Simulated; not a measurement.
# Dielectric response of PbTe (001) films, part 3 of 5

How well do thin rocksalt PbTe (001) films screen a perpendicular field?

Plane-wave DFT, PBEsol, built-in PAW.

So far, ε from the nominal thickness: step 6 (response with the atoms held, 6 atoms, units 3) 19.2.

**10. Relaxing the film, 10 atoms, units 5**

This step: plane-wave DFT, PBEsol, built-in PAW.

System of this step: PbTe (001), 5 units. The cell holds 10 atoms: 5 Pb and 5 Te. Cell: a = 4.568 Å, b = 4.568 Å, c = 30.920 Å, α = 90.0°, β = 90.0°, γ = 90.0°. It derives from PbTe (rocksalt PbTe). Vacuum lies along c.

The next thickness, treated alike, so that differences show the interior and the faces cancel.

The input, input.yaml:

```yaml
crystal:
  lattice:
    - [4.56790981, 0.0, 0.0]
    - [0.0, 4.56790981, 0.0]
    - [0.0, 0.0, 30.92]
  atoms:
    - { symbol: Pb, position: [0.5, 0.5, 0.2910737387] }
    - { symbol: Te, position: [0.0, 0.0, 0.2910737387] }
    - { symbol: Pb, position: [0.0, 0.0, 0.3955368693] }
    - { symbol: Te, position: [0.5, 0.5, 0.3955368693] }
    - { symbol: Pb, position: [0.5, 0.5, 0.5] }
    - { symbol: Te, position: [0.0, 0.0, 0.5] }
    - { symbol: Pb, position: [0.0, 0.0, 0.6044631307] }
    - { symbol: Te, position: [0.5, 0.5, 0.6044631307] }
    - { symbol: Pb, position: [0.5, 0.5, 0.7089262613] }
    - { symbol: Te, position: [0.0, 0.0, 0.7089262613] }
kpoints:
  mp_grid: { grid: [8, 8, 1] }
hamiltonian:
  xc: pbesol
scf:
  occupations: { method: fermi_dirac, width: 0.03 }
  convergence: { dr2_threshold: 1.0e-09 }
efield:
  axis: 3
  dipole_correction: true
  ramp_position: 0.97
  ramp_width: 0.06
relax:
  f_tol: 0.003
  max_steps: 100
output:
  write_potential: true
  write_density: true
  volumetric_format: npy
```

Run with:

```
$ dft run input.yaml --threads 4 --pin off --max-ram 12288MiB --backend cpu --events-out ev --progress --plain --runs-dir out
```

Numbers of over 12 decimals in the logs are rounded to 6 here.

Output:

```text
[...]
Crystal: 10 atoms, lattice volume = 645.171 Å³
Basis set: ecut = 420 eV, 12631 PW (Γ), exchange–correlation on 64×64×432 points (8 copies of the dense FFT grid, shifted against one another)
Bands: 90, of which v1, the nominal top of the filled ones, is band 75 counted from 1 (74 counted from 0)
Symmetry: 8 space group operations
k-points: 15 of 64
[...]
- { symbol: Te, position: [0, 0.0, 0.291998] }
    - { symbol: Pb, position: [0, 0.0, 0.392859] }
    - { symbol: Te, position: [0.5, 0.5, 0.395857] }
    - { symbol: Pb, position: [0.5, 0.5, 0.500000] }
    - { symbol: Te, position: [0, 0.0, 0.500000] }
    - { symbol: Pb, position: [0, 0.0, 0.607141] }
    - { symbol: Te, position: [0.5, 0.5, 0.604143] }
    - { symbol: Pb, position: [0.5, 0.5, 0.702650] }
    - { symbol: Te, position: [0, 0.0, 0.708002] }
[key lines of the parts left out:]
SCF converged after 9 iterations
Free energy (F): -93285.311387 eV
Fermi energy:    2.653517 eV
Dipole field:    D = 0.000002 V/Å  (p = 0.000006 e·Å, saw-weighted, corrected)
Work function:   Φ+ = 4.2145 eV   Φ− = 4.2145 eV
```

Wall time 97 s (4 threads of Arm Neoverse V1, shared host); peak memory 1.7 GiB.

Relaxation path:

```
step  energy less that of the first step (eV)  largest force component (eV/Å)
   1                                   0.0000                          0.4677
   2                                  -0.1251                          0.1028
   3                                  -0.1281                          0.0252
   4                                  -0.1283                          0.0011
```

Forces are held to the 8 operations that the run works with; a distortion that breaks them can't arise in this run.

The atoms that moved most (Å):

```
atom     dx     dy      dz  length
 Pb9  0.000  0.000  -0.194   0.194
 Pb1  0.000  0.000   0.194   0.194
 Pb3  0.000  0.000  -0.083   0.083
 Pb7  0.000  0.000   0.083   0.083
 Te2  0.000  0.000   0.029   0.029
Te10  0.000  0.000  -0.029   0.029
 Te4  0.000  0.000   0.010   0.010
 Te8  0.000  0.000  -0.010   0.010
```

The relaxation took 4 steps and lowered the energy by 0.13 eV; the largest force on the free atoms ends at 0.0011 eV/Å.

The gap is 0.80 eV.

**11. The relaxed film, single point, 10 atoms, units 5**

The next thickness, treated alike, so that differences show the interior and the faces cancel.

input.yaml, the sections that differ from step 10:

```yaml
crystal:
  lattice:
    - [4.56790981, 0.0, 0.0]
    - [0.0, 4.56790981, 0.0]
    - [0.0, 0.0, 30.92]
  atoms:
    - { symbol: Pb, position: [0.5, 0.5, 0.2973498955] }
    - { symbol: Te, position: [0.0, 0.0, 0.2919975685] }
    - { symbol: Pb, position: [0.0, 0.0, 0.3928591104] }
    - { symbol: Te, position: [0.5, 0.5, 0.3958572621] }
    - { symbol: Pb, position: [0.5, 0.5, 0.5000000084] }
    - { symbol: Te, position: [0.0, 0.0, 0.4999999956] }
    - { symbol: Pb, position: [0.0, 0.0, 0.6071408605] }
    - { symbol: Te, position: [0.5, 0.5, 0.6041427516] }
    - { symbol: Pb, position: [0.5, 0.5, 0.7026501044] }
    - { symbol: Te, position: [0.0, 0.0, 0.708002443] }
output:
  eigenvalues: true
  write_potential: true
  write_density: true
  volumetric_format: npy
  elf: true
# kpoints, hamiltonian, scf, efield: as in step 10
# relax: removed
```

Output:

```text
[...]
Crystal: 10 atoms, lattice volume = 645.171 Å³
Basis set: ecut = 420 eV, 12631 PW (Γ)
Bands: 90, of which v1, the nominal top of the filled ones, is band 75 counted from 1 (74 counted from 0)
Symmetry: 8 space group operations
k-points: 15 of 64
[...]
k-point 0: bands = [... 71 lower, 0.8699, 0.8699, 1.2715, 1.7411, 4.0243, 4.8364, 5.0846, 5.5458, ... 11 higher]
  k-point 1: bands = [... 71 lower, 0.9803, 1.1127, 1.2174, 1.7196, 3.9516, 4.6345, 5.0961, 5.5917, ... 11 higher]
  k-point 2: bands = [... 71 lower, 1.2697, 1.5257, 1.6006, 1.7365, 3.8591, 4.0860, 4.4025, 4.5387, ... 11 higher]
  k-point 14: bands = [... 71 lower, -0.0449, 0.7701, 0.9015, 1.9347, 3.8863, 5.1831, 5.2659, 5.7161, ... 11 higher]
[key lines of the parts left out:]
SCF converged after 12 iterations
Free energy (F): -93285.311377 eV
Fermi energy:    2.653515 eV
Dipole field:    D = -0.000003 V/Å  (p = -0.000010 e·Å, saw-weighted, corrected)
Work function:   Φ+ = 4.2146 eV   Φ− = 4.2145 eV
```

The job ended after 36 s (4 threads; peak memory 1.9 GiB; 2.4 min of CPU time).

The gap is 0.80 eV.

**12. Single point, 10 atoms, units 5, field 0.1 V/Å**

Changes to input.yaml since step 11:

```diff
@@ -22,3 +22,3 @@
   occupations: { method: fermi_dirac, width: 0.03 }
-  convergence: { dr2_threshold: 1.0e-09 }
+  convergence: { dr2_threshold: 1.0e-10 }
 efield:
@@ -26,6 +26,6 @@
   dipole_correction: true
-  ramp_position: 0.97
-  ramp_width: 0.06
+  ramp_position: 0.9693
+  ramp_width: 0.0614
+  amplitude: 0.1
 output:
-  eigenvalues: true
   write_potential: true
@@ -33,2 +33 @@
   volumetric_format: npy
-  elf: true
```

Output:

```text
[...]
Crystal: 10 atoms, lattice volume = 645.171 Å³
Basis set: ecut = 420 eV, 12631 PW (Γ)
Bands: 90, of which v1, the nominal top of the filled ones, is band 75 counted from 1 (74 counted from 0)
Symmetry: 8 space group operations
k-points: 15 of 64
[...]
k-point 0: bands = [... 71 lower, 0.8710, 0.8710, 1.2707, 1.7412, 4.0219, 4.8358, 5.0815, 5.5444, ... 11 higher]
  k-point 1: bands = [... 71 lower, 0.9814, 1.1123, 1.2177, 1.7197, 3.9494, 4.6342, 5.0935, 5.5898, ... 11 higher]
  k-point 2: bands = [... 71 lower, 1.2711, 1.5248, 1.5998, 1.7377, 3.8567, 4.0862, 4.3999, 4.5401, ... 11 higher]
  k-point 14: bands = [... 71 lower, -0.0458, 0.7699, 0.9009, 1.9346, 3.8854, 5.1822, 5.2654, 5.7149, ... 11 higher]
[key lines of the parts left out:]
SCF converged after 16 iterations
Free energy (F): -93285.320224 eV
Fermi energy:    2.653632 eV
Dipole field:    D = 0.049631 V/Å  (p = 0.176955 e·Å, saw-weighted, corrected)
```

The job ended after 45 s (4 threads; peak memory 1.9 GiB; 3 min of CPU time).

The dipole is 0.177 e·Å, and the gap on the mesh 0.796 eV.

**13. Atoms held, 10 atoms, units 5, field -0.1 V/Å**

Changes to input.yaml since step 12:

```diff
@@ -28,3 +28,3 @@
   ramp_width: 0.0614
-  amplitude: 0.1
+  amplitude: -0.1
 output:
```

Output:

```text
[...]
Crystal: 10 atoms, lattice volume = 645.171 Å³
Basis set: ecut = 420 eV, 12631 PW (Γ)
Bands: 90, of which v1, the nominal top of the filled ones, is band 75 counted from 1 (74 counted from 0)
Symmetry: 8 space group operations
k-points: 15 of 64
[...]
k-point 0: bands = [... 71 lower, 0.8710, 0.8710, 1.2707, 1.7412, 4.0219, 4.8358, 5.0815, 5.5444, ... 11 higher]
  k-point 1: bands = [... 71 lower, 0.9814, 1.1123, 1.2177, 1.7197, 3.9494, 4.6342, 5.0935, 5.5898, ... 11 higher]
  k-point 2: bands = [... 71 lower, 1.2711, 1.5248, 1.5998, 1.7377, 3.8567, 4.0862, 4.3999, 4.5401, ... 11 higher]
  k-point 14: bands = [... 71 lower, -0.0458, 0.7699, 0.9009, 1.9346, 3.8854, 5.1822, 5.2654, 5.7149, ... 11 higher]
[key lines of the parts left out:]
SCF converged after 16 iterations
Free energy (F): -93285.320224 eV
Fermi energy:    2.653631 eV
Dipole field:    D = -0.049631 V/Å  (p = -0.176955 e·Å, saw-weighted, corrected)
```

Run time: 45 s. Hardware: 4 threads; peak memory 1.9 GiB.

The dipole is -0.177 e·Å, and the gap on the mesh 0.796 eV.

**14. Response with the atoms held, 10 atoms, units 5**

This step: plane-wave DFT, PBEsol, built-in PAW; response to a field along the normal, atoms held.

Local field over the applied field, running mean. From the potentials at -0.1 and 0.1 V/Å; running mean over 3.23 Å, taken twice. The local field over applied field by z:

```
z (Å)  local field over applied field
    5                           0.956
    6                           0.842
    7                           0.643
    8                           0.395
    9                           0.188
   10                          0.0696
   11                          0.0328
   12                          0.0359
   13                          0.0429
   14                          0.0468
   15                          0.0466
   16                          0.0466
   17                          0.0468
   18                          0.0423
   19                          0.0354
   20                          0.0335
   21                          0.0759
   22                           0.201
   23                           0.414
   24                           0.662
   25                           0.855
   26                           0.961
```

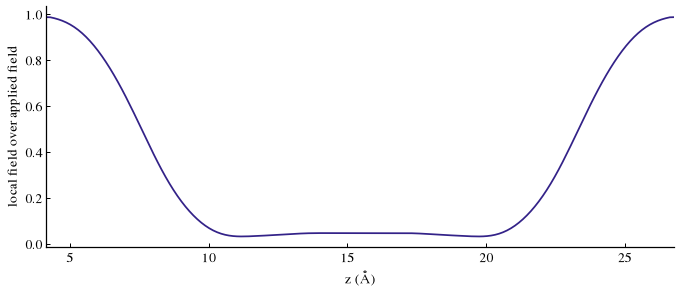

Local field over applied field, plotted against z.

The induced dipole is that of a conductor 15.35 Å thick.

**15. Field on, atoms free, 10 atoms, units 5, field 0.05 V/Å**

This step: plane-wave DFT, PBEsol, built-in PAW.

The same pair of relaxations in the field for this thickness.

Changes to input.yaml since step 13:

```diff
@@ -26,5 +26,8 @@
   dipole_correction: true
-  ramp_position: 0.9693
-  ramp_width: 0.0614
-  amplitude: -0.1
+  ramp_position: 0.97
+  ramp_width: 0.06
+  amplitude: 0.05
+relax:
+  f_tol: 0.0006
+  max_steps: 70
 output:
```

Output:

```text
[...]
Crystal: 10 atoms, lattice volume = 645.171 Å³
Basis set: ecut = 420 eV, 12631 PW (Γ), exchange–correlation on 64×64×432 points (8 copies of the dense FFT grid, shifted against one another)
Bands: 90, of which v1, the nominal top of the filled ones, is band 75 counted from 1 (74 counted from 0)
Symmetry: 8 space group operations
k-points: 15 of 64
[...]
- { symbol: Te, position: [0, 0.0, 0.291926] }
    - { symbol: Pb, position: [0, 0.0, 0.392890] }
    - { symbol: Te, position: [0.5, 0.5, 0.395871] }
    - { symbol: Pb, position: [0.5, 0.5, 0.500080] }
    - { symbol: Te, position: [0, 0.0, 0.499909] }
    - { symbol: Pb, position: [0, 0.0, 0.607150] }
    - { symbol: Te, position: [0.5, 0.5, 0.604149] }
    - { symbol: Pb, position: [0.5, 0.5, 0.702718] }
    - { symbol: Te, position: [0, 0.0, 0.707899] }
[key lines of the parts left out:]
SCF converged after 8 iterations
Free energy (F): -93285.313676 eV
Fermi energy:    2.653540 eV
Dipole field:    D = 0.025672 V/Å  (p = 0.091533 e·Å, saw-weighted, corrected)
```

Elapsed: 82 s, on 4 threads; peak memory 1.7 GiB.

Hardly anything moved in the relaxation; the energy changed by under 0.2 meV an atom.

The relaxation took 3 steps and lowered the energy by 7.7e-5 eV; the largest force on the free atoms ends at 5.4e-4 eV/Å.

The dipole is 0.0915 e·Å, and the gap on the mesh 0.799 eV.

**16. Field on, atoms free, 10 atoms, units 5, field -0.05 V/Å**

The opposite sign, again from the field-free geometry; the difference of the two cancels what relaxes without a field.

Changes to input.yaml since step 15:

```diff
@@ -28,3 +28,3 @@
   ramp_width: 0.06
-  amplitude: 0.05
+  amplitude: -0.05
 relax:
```

Output:

```text
[...]
Crystal: 10 atoms, lattice volume = 645.171 Å³
Basis set: ecut = 420 eV, 12631 PW (Γ), exchange–correlation on 64×64×432 points (8 copies of the dense FFT grid, shifted against one another)
Bands: 90, of which v1, the nominal top of the filled ones, is band 75 counted from 1 (74 counted from 0)
Symmetry: 8 space group operations
k-points: 15 of 64
[...]
- { symbol: Te, position: [0, 0.0, 0.292101] }
    - { symbol: Pb, position: [0, 0.0, 0.392850] }
    - { symbol: Te, position: [0.5, 0.5, 0.395851] }
    - { symbol: Pb, position: [0.5, 0.5, 0.499920] }
    - { symbol: Te, position: [0, 0.0, 0.500091] }
    - { symbol: Pb, position: [0, 0.0, 0.607110] }
    - { symbol: Te, position: [0.5, 0.5, 0.604129] }
    - { symbol: Pb, position: [0.5, 0.5, 0.702593] }
    - { symbol: Te, position: [0, 0.0, 0.708074] }
[key lines of the parts left out:]
SCF converged after 8 iterations
Free energy (F): -93285.313676 eV
Fermi energy:    2.653540 eV
Dipole field:    D = -0.025672 V/Å  (p = -0.091532 e·Å, saw-weighted, corrected)
```

The job ended after 82 s (4 threads; peak memory 1.7 GiB).

No atom moved by 0.005 Å in the relaxation.

The relaxation took 3 steps and lowered the energy by 7.7e-5 eV; the largest force on the free atoms ends at 5.4e-4 eV/Å.

The dipole is -0.0915 e·Å, and the gap on the mesh 0.799 eV.

**17. Response with the atoms relaxed, 10 atoms, units 5**

This step: plane-wave DFT, PBEsol, built-in PAW; response to a field along the normal, atoms relaxed.

Local field over the applied field, running mean. From the potentials at -0.05 and 0.05 V/Å; running mean over 3.23 Å, taken twice. Table of local field over applied field by z:

```
z (Å)  local field over applied field
    6                           0.851
    8                           0.386
   10                          0.0328
   12                          0.0200
   14                          0.0145
   16                         0.00826
   18                          0.0105
   20                        -0.00184
   22                           0.151
   24                           0.651
   26                           0.951
```

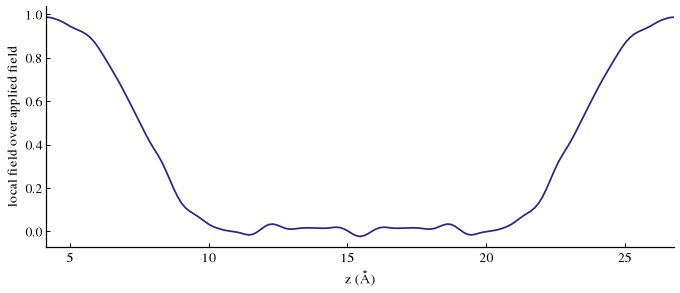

Local field over applied field, plotted against z.

The induced dipole is that of a conductor 15.88 Å thick.

(Part 3 of 5 ends here.)

[Logs are printed without paths, hosts, clocks, repeated set-up lines and the standing remarks that a program may print on its own settings, such as how far it seeks lower states.]

[Hosts, paths, dates, database ids (printed as entryN), source tags and the programs' standing remarks are cut or masked in the printed files.]

[Maps of the electrostatic potential energy from the program leave out the sawtooth potential of an applied field or a dipole correction, so their vacuum need not be flat; planar profiles and work functions include it.]
